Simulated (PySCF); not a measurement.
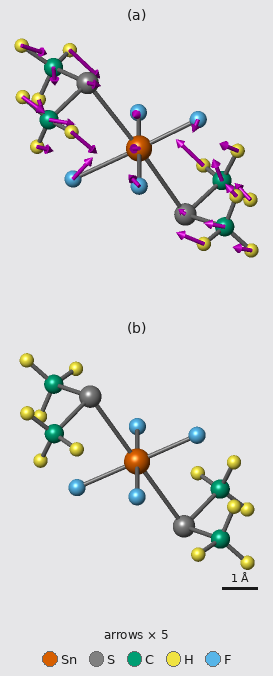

The structure of C$_{4}$H$_{12}$F$_{4}$S$_{2}$Sn before (top) and after (bottom) a relaxation, at one scale. The purple arrows give the displacements, 5 times their true length.

Style: ball-and-stick. Shown from a free direction.

The start comes from GFN2-xTB. Its atoms were then displaced at random by about 0.03 Å.

All numbers below come from PBE0-D3(BJ)/def2-SVP geometry optimisation, gas phase in PySCF 2.14.0, density-fitted response routines. 

Question: Summarise the run.

Answer: After 13 geometry steps the energy has fallen by 151.0 kJ/mol. An H atom moves most after the best rigid fit: 0.27 Å. Largest moves by element: H 0.27 Å, F 0.18 Å, C 0.16 Å, Sn 0.10 Å, S 0.09 Å. Near-neighbour distances that change, for instance: F–Sn 2.214 → 1.971 Å, F–Sn 2.111 → 1.966 Å, C–H 1.187 → 1.098 Å, C–H 1.010 → 1.098 Å. Among the angles between lasting bonds that change: S–C–H 115.2° → 106.1°, H–C–H 105.3° → 112.5°, H–C–H 105.8° → 112.5°. Cost: 4.7 min on 2 threads of Intel(R) Xeon(R) 6975P-C, with other jobs on the host.
